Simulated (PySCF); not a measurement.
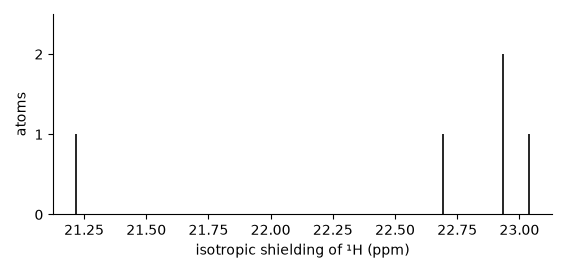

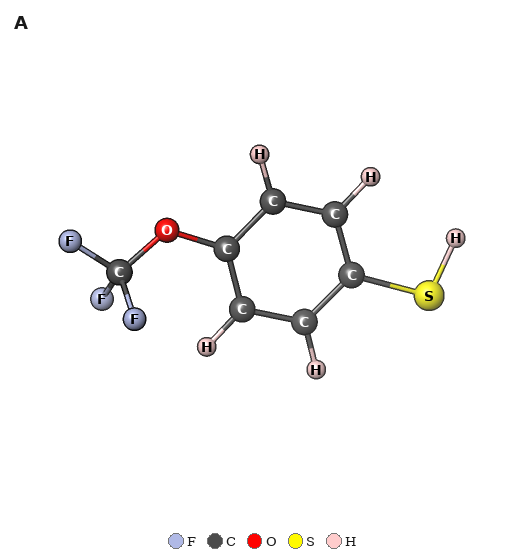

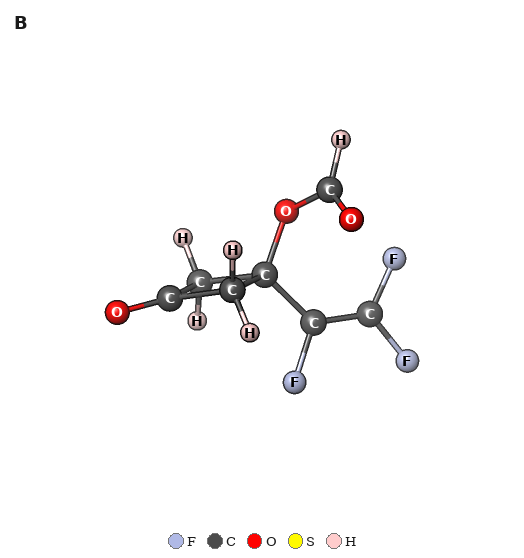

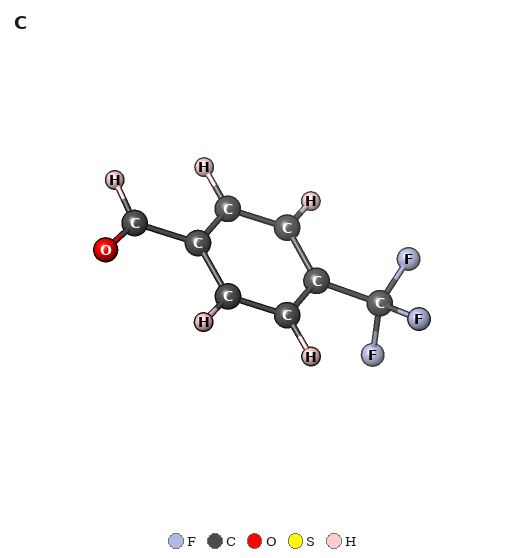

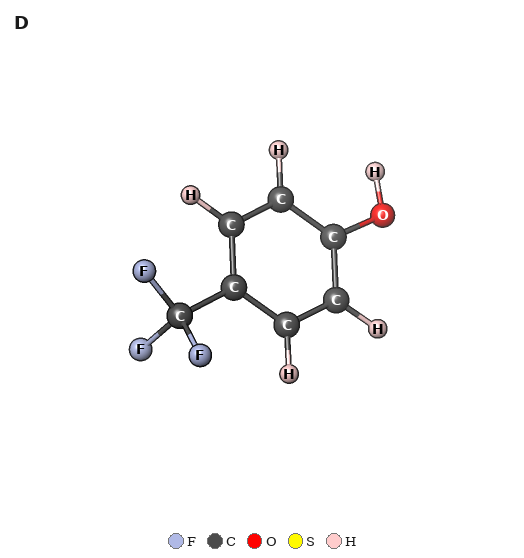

The sticks are computed shieldings of one of the molecules, for one fixed geometry (PBE0-D3(BJ)/def2-SVP) with near-equal lines merged to their mean. Low shielding means a high chemical shift. Method: GIAO PBE0/pcSseg-1 NMR shielding, non-relativistic, IEF-PCM acetonitrile (PySCF 2.14.0).

Question: Which molecule gives this pattern?

Answer: C, `O=Cc1ccc(C(F)(F)F)cc1`. Its 5 H atoms give lines at 21.22, 22.69, 22.93 (2 atoms), 23.04 ppm.

Timing: 4 timed runs behind this (PBE0/pcSseg-1 NMR shielding; inputs of 16 to 18 atoms) needed 66 s to 2.7 min of wall time each, on one thread (processor not recorded).
